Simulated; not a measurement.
# Band gap of Bi2Te3 (quintuple layer) from density functionals to GW

Wanted: a ladder of band gaps for Bi2Te3 (quintuple layer), cheapest first.

Method: density functionals, hybrids and G0W0, plane waves, PAW.

**1. The structure**

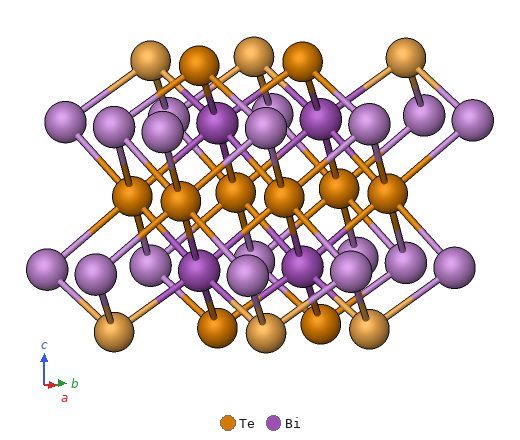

The cell as given, from the side, with the c axis up (tellurium orange, bismuth purple). 1×2×1 cells are drawn. Some periodic images of atoms are drawn too.

The cell holds 5 atoms: 3 Te and 2 Bi. Cell: a = 4.426 Å, b = 4.426 Å, c = 38.300 Å, α = 90.0°, β = 90.0°, γ = 120.0°. Vacuum lies along c.

The structure was relaxed with PBE. The runs that relaxed it are not among those shown. Spin-orbit coupling is left out unless a step names it. The Coulomb interaction is cut off across the vacuum.

**2. PBE on the 6×6×1 mesh**

The cheap functional maps the bands first; the places of the edges decide which points the dearer methods must see.

This step: DFT, PBE, plane waves, PAW; PAW set soft_1.

Input file input.yaml:

```yaml
crystal:
  lattice:
    - [4.4255494105, 0.0, 0.0]
    - [-2.2127747053, 3.8326382152, 0.0]
    - [0.0, 0.0, 38.3]
  atoms:
    - { symbol: Te, position: [0.0, 0.0, 0.5] }
    - { symbol: Bi, position: [0.3333333333, 0.6666666667, 0.5538264211] }
    - { symbol: Bi, position: [0.6666666667, 0.3333333333, 0.4461735789] }
    - { symbol: Te, position: [0.6666666667, 0.3333333333, 0.5988334388] }
    - { symbol: Te, position: [0.3333333333, 0.6666666667, 0.4011665612] }
  periodic: [true, true, false]
kpoints:
  mp_grid: { grid: [6, 6, 1] }
  band_path:
    path:
      - [0, 0, 0]
      - [0.5, 0, 0]
      - [0.3333333333333, 0.3333333333333, 0]
      - [0, 0, 0]
    npoints: 10
hamiltonian:
  xc: pbe
  pseudopotentials: { kind: paw, paw: { folder: soft_1 } }
scf:
  occupations: { method: fermi_dirac, width: 0.02 }
  n_extra_bands: 5
output:
  eigenvalues: true
  write_density: true
  write_potential: true
  elf: true
  volumetric_format: npy
```

The run is started by

```bash
dft run input.yaml --threads 4 --pin off --max-ram 17510MiB --backend cpu --events-out ev --progress --plain --runs-dir out
```

Numbers of over 12 decimals in the logs are rounded to 6 here.

What it wrote:

```text
scf.n_extra_bands = 5 over 39 filled bands (N_el = 78.0): the run solves 44 bands
Engine: dft, aarch64-unknown-linux-gnu
Pseudopotentials: kind: paw
Pseudopotential: Te, paw, valence charge 16, recommended cutoff 420 eV (normal), soft_1/Te.paw
Pseudopotential: Bi, paw, valence charge 15, recommended cutoff 420 eV (normal), soft_1/Bi.paw
Functional definition: PBE
  parameter kappa = 0.804
  parameter beta = 0.066725
  exchange = pbe_x(kappa = kappa, mu = beta*pi^2/3)
  correlation = pbe_c(beta = beta)
Crystal: 5 atoms, lattice volume = 649.627 Å³
Basis set: ecut = 420 eV, 12783 PW (Γ)
Bands: 44, of which v1, the nominal top of the filled ones, is band 39 counted from 1 (38 counted from 0)
Symmetry: 12 space group operations
Space group: P-3m1 (ITA 164), of the structure as read, at distance tolerance 8.7e-5 Å
k-points: 7 of 36
Non-local potential: Te, projectors of the file, l = 0: 2, l = 1: 2, l = 2: 2, l = 3: 1
Non-local potential: Bi, projectors of the file, l = 0: 2, l = 1: 2, l = 2: 2, l = 3: 1
PAW form: soft (Blöchl's): semilocal exchange-correlation on the pseudo side does not see the compensation charge
PAW one-centre angular grid: Te, 590 points (default); XC on 64 Gauss nodes
PAW one-centre angular grid: Bi, 590 points (default); XC on 64 Gauss nodes
Initial density: superposition of atomic densities (neutral atoms: chi_scale 0, normalization atom)
Initial wavefunctions: pseudopotential atomic-orbital guess
Functional: x = pbe(κ = 0.804, μ = 0.219515), c = pbe(β = 0.066725)
iter 1 solved again at ethr=2.24e-3 eV; its pass at ethr=3.10e-3 eV (dr2=1.74e0 eV) is discarded
SCF iter   1: F=—  HF=-45740.151242 eV  |F-HF|=—  |Δ(HF+E_count)|=         —  Δρ=1.02e-2  dr2=1.74e0  ethr=2.24e-3  ⟨swp⟩=1.1  Hψ=2110  notcnv=0
preconditioner: auto → Resta (q_TF=auto, 1.916 Å⁻¹)  ε∞=2.1  [insulator: Δε(μ)=1.267 eV  Ē_g=7.486 eV  σ=0.020 eV  W_gap=1.00  n_scr=100 (ndim 8)  ℏωp=7.7 eV  f_vac=0.702  D(μ)=0.00/eV (n_scr^D=0)  ε∞_Penn≈2.1  vacuum switching on, ρ_ref=4.1e-3 e/Å³]
SCF iter   2: F=—  HF=-45739.893478 eV  |F-HF|=—  |Δ(HF+E_count)|=   2.58e-1  Δρ=4.96e-3  dr2=1.14e0  ethr=2.23e-3  ⟨swp⟩=4.0  Hψ=549  notcnv=0
SCF iter   3: F=—  HF=-45739.851287 eV  |F-HF|=—  |Δ(HF+E_count)|=   4.22e-2  Δρ=3.92e-3  dr2=6.27e-1  ethr=1.46e-3  ⟨swp⟩=4.0  Hψ=488  notcnv=0  defer=6
SCF iter   4: F=—  HF=-45739.796472 eV  |F-HF|=—  |Δ(HF+E_count)|=   5.48e-2  Δρ=1.99e-3  dr2=6.61e-2  ethr=8.03e-4  ⟨swp⟩=2.4  Hψ=432  notcnv=0  defer=6
SCF iter   5: F=—  HF=-45739.791431 eV  |F-HF|=—  |Δ(HF+E_count)|=   5.04e-3  Δρ=5.47e-4  dr2=8.68e-3  ethr=8.47e-5  ⟨swp⟩=3.1  Hψ=444  notcnv=0  defer=6
SCF iter   6: F=—  HF=-45739.791046 eV  |F-HF|=—  |Δ(HF+E_count)|=   3.84e-4  Δρ=1.08e-4  dr2=7.06e-5  ethr=1.11e-5  ⟨swp⟩=2.7  Hψ=443  notcnv=0  defer=6
SCF iter   7: F=—  HF=-45739.791200 eV  |F-HF|=—  |Δ(HF+E_count)|=   1.53e-4  Δρ=3.46e-5  dr2=5.36e-6  ethr=9.05e-8  ⟨swp⟩=3.7  Hψ=755  notcnv=0  defer=6
SCF iter   8: F=—  HF=-45739.791202 eV  |F-HF|=—  |Δ(HF+E_count)|=   2.13e-6  Δρ=1.74e-5  dr2=3.72e-6  ethr=6.88e-9  ⟨swp⟩=2.7  Hψ=652  notcnv=0  defer=6
SCF iter   9: F=—  HF=-45739.791201 eV  |F-HF|=—  |Δ(HF+E_count)|=   7.56e-7  Δρ=4.00e-6  dr2=1.06e-7  ethr=1.28e-10  ⟨swp⟩=12.3  Hψ=1481  notcnv=0
SCF iter  10: F=-45739.791201 eV  HF=-45739.791201 eV  |F-HF|=2.31e-9  |Δ(HF+E_count)|=  1.82e-10  Δρ=7.53e-7  dr2=4.84e-9  ethr=1.28e-10  ⟨swp⟩=3.0  Hψ=652  notcnv=0
SCF 1 converged in 10 iterations: F = -45739.791201 eV  dr2 = 4.84e-9
[...]
NSCF: frozen V_eff on 31 k-points
WARN: The output density's exchange-correlation potential varies sharply where the density is thin. Do not read a vacuum level from v_tot or v_xc, or from such a field of the output density. On a cell that repeats whose density bears no net charge and no dipole along the vacuum's axis use v_es (v_loc + v_h of the components); under efield.dipole_correction with no amplitude use v_es + v_field, which holds any externa [...]
SCF converged after 10 iterations
Free energy (F): -45739.791201 eV
Harris-Foulkes:  -45739.791201 eV  (|F-HF|=2.31e-9)
Internal energy: -45739.791201 eV  (E = F + TS)
E sigma→0 (E₀):  -45739.791201 eV
Fermi energy:    -4.963850 eV
--- Per-component energies (eV) ---
  E_band       = -2085.945237
  E_kinetic    = 1017.849827
  E_local      = -214406.160802  (includes V_loc(G=0)·N_el)
  E_nonlocal   = 1014.633921
  E_hartree    = 106313.222661
  E_xc         = -669.831260
  E_vxc        = -566.317408  (∫ρ·V_xc dr)
  E_paw        = -35337.018482  (= ΣΔE_a)
  E_vpaw       = -1772.398646  (= ΣTr[D̂ρ^β])
  E_aug_tail   = 0.000673  (compensation charges beyond the density's cutoff)
  E_ewald      = 96327.512260
  E_smearing   = -0.000000  (= −TS)
  E_closure    = 0.000000  (closes the sum)
  Σ components = -45739.791201   (vs F -45739.791201, Δ=0.00e0)
--- Band table (eV; the first three rows and the last of 7) ---
  k-point 0: bands = [... 35 lower, -6.1895, -5.9179, -5.7187, -5.7187, -4.4857, -3.8529, -3.8529, -3.1048, ... 1 higher]
  k-point 1: bands = [... 35 lower, -6.5911, -5.8037, -5.6631, -5.4779, -4.0213, -3.5127, -3.4394, -2.7672, ... 1 higher]
  k-point 2: bands = [... 35 lower, -6.9379, -6.2809, -5.8529, -5.8150, -3.8836, -3.2044, -3.0312, -2.2654, ... 1 higher]
  k-point 6: bands = [... 35 lower, -7.6002, -6.4675, -5.8174, -5.8174, -3.4477, -2.8643, -2.8643, -1.5925, ... 1 higher]
```

It took 11 s on 4 threads of Arm Neoverse V1, shared host; peak memory 1.1 GiB.

The column dr2 measures how far the density is from self-consistency, as an energy; F and HF (Harris–Foulkes) agree once it is small.

Numbers from this step:

```yaml
filled_bands: 39
gap: 0.9523 eV
valence_top_at: k = (0.100, 0.100, 0.000)
conduction_bottom_at: Γ
least_direct_gap: 1.233 eV
cell_height: 38.3 Å
thickness_between_outer_atoms: 7.571 Å
ionisation_potential_top_face: 5.438 eV
electron_affinity_top_face: 4.486 eV
```

The gap is indirect, with the least direct gap 0.28 eV higher.

**3. PBE+SOC on the 6×6×1 mesh**

The many-body steps leave out spin-orbit coupling, so its effect is taken from a two-component run, with twice the bands.

This step: DFT, PBE with spin-orbit coupling, plane waves, PAW; PAW set soft_1.

Edit input.yaml of step 2 so:

```diff
@@ -23,11 +23,10 @@
   xc: pbe
-  pseudopotentials: { kind: paw, paw: { folder: soft_1 } }
+  pseudopotentials: { kind: paw_fr, paw: { folder: soft_1 } }
 scf:
   occupations: { method: fermi_dirac, width: 0.02 }
-  n_extra_bands: 5
+  n_extra_bands: 10
+magnetization:
+  noncollinear: true
+  spin_orbit: true
 output:
   eigenvalues: true
-  write_density: true
-  write_potential: true
-  elf: true
-  volumetric_format: npy
```

What it wrote:

```text
[...]
non-collinear run that drives no moment, with spin-orbit: no starting moment large enough to seed its density (crystal.atoms[].spin), no starting occupations that ask for one, no magnetisation constraint and no magnetic field, so the semilocal B_xc is pinned to zero
Crystal: 5 atoms, lattice volume = 649.627 Å³
Basis set: ecut = 420 eV, 12783 PW (Γ)
Bands: 88, of which v1, the nominal top of the filled ones, is band 78 counted from 1 (77 counted from 0)
Symmetry: 12 space group operations + 12 with time reversal
[...]
k-points: 7 of 36
Projection manifold: j_resolved (fully-relativistic pseudo-atomic orbitals)
[...]
SCF iter   1: F=—  HF=-45831.720811 eV  |F-HF|=—  |Δ(HF+E_count)|=         —  Δρ=8.89e-3  dr2=1.13e0  dr2_m=0.00e0 (ungated)  ethr=1.49e-3  |M|=0.00e0 ∫|m|=0.00e0 μB  |m|>n=0.0e0 m-floor=0.0e0 τ_xc=0.0e0  β_m=0.30  ⟨swp⟩=1.3  Hψ=2045  notcnv=0
[...]
site 1: m = (+0.0000, +0.0000, +0.0000) μB, |m| = 0.0000 μB  (R = 1.27 Å)
  site 2: m = (+0.0000, +0.0000, +0.0000) μB, |m| = 0.0000 μB  (R = 1.27 Å)
  site 3: m = (+0.0000, +0.0000, +0.0000) μB, |m| = 0.0000 μB  (R = 1.27 Å)
  site 4: m = (+0.0000, +0.0000, +0.0000) μB, |m| = 0.0000 μB  (R = 1.27 Å)
Free energy (F): -45831.487687 eV
[...]
Internal energy: -45831.487461 eV  (E = F + TS)
E sigma→0 (E₀):  -45831.487574 eV
Entropy (-TS):   -0.000226 eV (-0.045 meV/atom)
Fermi energy:    -5.165713 eV
[...]
--- Band table (eV; the first three rows and the last of 7) ---
  k-point 0: bands = [... 74 lower, -5.5906, -5.5906, -5.3861, -5.3861, -5.0846, -5.0846, -4.1287, -4.1287, ... 6 higher]
  k-point 1: bands = [... 74 lower, -5.5642, -5.5642, -5.2830, -5.2830, -4.4437, -4.4437, -3.8172, -3.8172, ... 6 higher]
  k-point 2: bands = [... 74 lower, -5.8255, -5.8255, -5.5549, -5.5549, -4.1908, -4.1908, -3.1120, -3.1120, ... 6 higher]
  k-point 6: bands = [... 74 lower, -5.7696, -5.7696, -5.7462, -5.7462, -3.6640, -3.6640, -3.2389, -3.2389, ... 6 higher]
[key lines of the parts left out:]
SCF converged after 9 iterations
Magnetization: |M| = 0.0000 μB,  M = (+0.0000, +0.0000, +0.0000) μB
```

Elapsed: 2.2 min, on 4 threads; peak memory 3.5 GiB; 8.9 min of CPU time.

Numbers from this step:

- filled bands: 78
- gap: 0.1977 eV
- valence top at: k = (0.200, 0.000, 0.000)
- conduction bottom at: Γ
- least direct gap: 0.3015 eV
- cell height: 38.3 Å
- thickness between outer atoms: 7.571 Å
- ionisation potential (top face): 5.282 eV
- electron affinity (top face): 5.085 eV

The gap by band count is 0.20 eV. The coupling has all but closed it or inverted the bands, so the difference from PBE may be no measure of the shift.

**4. r2SCAN on the 6×6×1 mesh**

The meta-GGA depends on the orbitals through the kinetic-energy density, which usually opens the gap somewhat.

This step: DFT, r2SCAN, plane waves, PAW; PAW set soft_1.

Input file input.yaml:

```yaml
crystal:
  lattice:
    - [4.4255494105, 0.0, 0.0]
    - [-2.2127747053, 3.8326382152, 0.0]
    - [0.0, 0.0, 38.3]
  atoms:
    - { symbol: Te, position: [0.0, 0.0, 0.5] }
    - { symbol: Bi, position: [0.3333333333, 0.6666666667, 0.5538264211] }
    - { symbol: Bi, position: [0.6666666667, 0.3333333333, 0.4461735789] }
    - { symbol: Te, position: [0.6666666667, 0.3333333333, 0.5988334388] }
    - { symbol: Te, position: [0.3333333333, 0.6666666667, 0.4011665612] }
  periodic: [true, true, false]
kpoints:
  mp_grid: { grid: [6, 6, 1] }
  band_path:
    path:
      - [0.0, 0.0, 0.0]
      - [0.5, 0.0, 0.0]
      - [0.3333333333, 0.3333333333, 0.0]
      - [0.1, 0.1, 0.0]
    npoints: 1
hamiltonian:
  xc: r2scan
  pseudopotentials: { kind: paw, paw: { folder: soft_1 } }
scf:
  occupations: { method: fixed }
  n_extra_bands: 5
output:
  eigenvalues: true
  write_density: true
  write_potential: true
  elf: true
  volumetric_format: npy
```

What it wrote:

```text
[...]
Crystal: 5 atoms, lattice volume = 649.627 Å³
Basis set: ecut = 500 eV, 16267 PW (Γ), exchange–correlation on 144×144×1152 points (64 copies of the dense FFT grid, shifted against one another)
Bands: 44, of which v1, the nominal top of the filled ones, is band 39 counted from 1 (38 counted from 0)
Symmetry: 12 space group operations
[...]
k-points: 7 of 36
[...]
--- Band table (eV; the first three rows and the last of 7) ---
  k-point 0: bands = [... 35 lower, -6.4327, -6.1054, -6.0205, -6.0205, -4.4220, -3.9635, -3.9635, -3.0664, ... 1 higher]
  k-point 1: bands = [... 35 lower, -6.8975, -6.0260, -5.9669, -5.7153, -4.0178, -3.6123, -3.4681, -2.7340, ... 1 higher]
  k-point 2: bands = [... 35 lower, -7.2115, -6.5882, -6.1201, -6.0622, -3.8693, -3.2831, -3.0480, -2.2159, ... 1 higher]
  k-point 6: bands = [... 35 lower, -7.9231, -6.7806, -6.0708, -6.0708, -3.4430, -2.8776, -2.8776, -1.5652, ... 1 higher]
[key lines of the parts left out:]
SCF converged after 9 iterations
Free energy (F): -45812.637358 eV
Fermi energy:    -5.715255 eV
```

Wall time 15 s (4 threads); peak memory 2.4 GiB.

Numbers from this step:

| Quantity | Value |
| --- | --- |
| gap | 1.256 eV |
| valence top at | k = (0.100, 0.100, 0.000) |
| conduction bottom at | Γ |
| least direct gap | 1.599 eV |
| ionisation potential (top face) | 5.678 eV |
| electron affinity (top face) | 4.422 eV |

The gap stands +0.30 eV against PBE.

**5. HSE06 on the 3×3×1 mesh**

HSE06 mixes in a quarter of exact exchange at short range. Exchange couples all pairs of k points, which makes a full band path dear, so levels are read on the mesh and at chosen points.

This step: DFT, HSE06, plane waves, PAW; PAW set soft_1.

Edit input.yaml of step 4 so:

```diff
@@ -13,3 +13,3 @@
 kpoints:
-  mp_grid: { grid: [6, 6, 1] }
+  mp_grid: { grid: [3, 3, 1] }
   band_path:
@@ -22,3 +22,3 @@
 hamiltonian:
-  xc: r2scan
+  xc: hse06
   pseudopotentials: { kind: paw, paw: { folder: soft_1 } }
@@ -27,2 +27,3 @@
   n_extra_bands: 5
+  convergence: { dr2_threshold: 1.0e-10 }
 output:
```

What it wrote:

```text
[...]
davidson cushion auto → on  (no smearing: the cushion is to keep the highest requested band from converging to the state above it; pin scf.eigensolver.cushion to override)
Crystal: 5 atoms, lattice volume = 649.627 Å³
Basis set: ecut = 420 eV, 12783 PW (Γ)
Bands: 44, of which v1, the nominal top of the filled ones, is band 39 counted from 1 (38 counted from 0)
Symmetry: 12 space group operations
[...]
k-points: 3 of 9
[...]
Internal energy: -45760.156416 eV  (E = F + TS)
E sigma→0 (E₀):  -45760.156416 eV
Fermi energy:    -6.221077 eV
[...]
--- Band table (eV) ---
  k-point 0: bands = [... 35 lower, -6.6512, -6.2881, -6.2211, -6.2211, -4.3952, -3.8342, -3.8342, -2.9594, ... 1 higher]
  k-point 1: bands = [... 35 lower, -7.4772, -6.8071, -6.3219, -6.2551, -3.8013, -3.1301, -2.9196, -2.0639, ... 1 higher]
  k-point 2: bands = [... 35 lower, -8.2380, -6.9975, -6.2642, -6.2642, -3.3474, -2.7301, -2.7301, -1.3639, ... 1 higher]
  the weakly bound empty levels are not read free of the cell's end (exact_exchange)
[key lines of the parts left out:]
Free energy (F): -45760.156416 eV
```

Run time: 1.9 min. Hardware: 4 threads; peak memory 5.9 GiB; 7.1 min of CPU time.

Numbers from this step:

- gap: 1.444 eV
- valence top at: k = (0.100, 0.100, 0.000)
- conduction bottom at: Γ
- least direct gap: 1.826 eV
- ionisation potential (top face): 5.839 eV
- electron affinity (top face): 4.395 eV

The gap stands +0.49 eV against PBE.

(Continued in part 2 of 2.)

[Paths, hosts, dates, memory and timing lines, banners, echoed tables and standing remarks are left out of the program output.]

[Logs are printed without paths, hosts, clocks, repeated set-up lines and the standing remarks that a program may print on its own settings, such as how far it seeks lower states.]

[Runs of the session that timed out or met a known fault of the program may be left out.]

[Cells called generated may have been cut or substituted from an entry of the Crystallography Open Database or the Materials Project.]

[Hosts, paths, dates, database ids (printed as entryN), source tags and the programs' standing remarks are cut or masked in the printed files.]
